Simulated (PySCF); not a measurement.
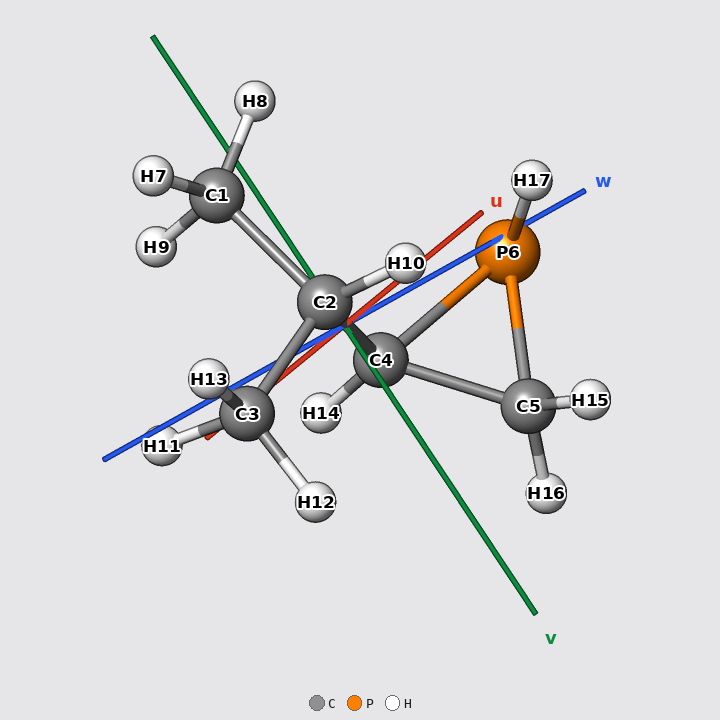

The lines u, v and w are the principal axes of the static dipole polarisability. Geometry: a distorted geometry made from a computed GFN2-xTB structure, not a minimum. Method: B3LYP/def2-SVPD (PySCF 2.14.0).

Question: Along which axis is the molecule most polarisable, and along which least?

Answer: Most along w (close to the long direction C3···P6), least along u.

Question: Give the three principal values.

Answer: u 72.2, v 86.5, w 104.9 bohr³; mean 87.8, anisotropy 28.4 bohr³.

The TDDFT B3LYP/def2-SVPD run behind this (17 atoms in its input) needed 19 s (wall time) on one thread (processor not recorded).
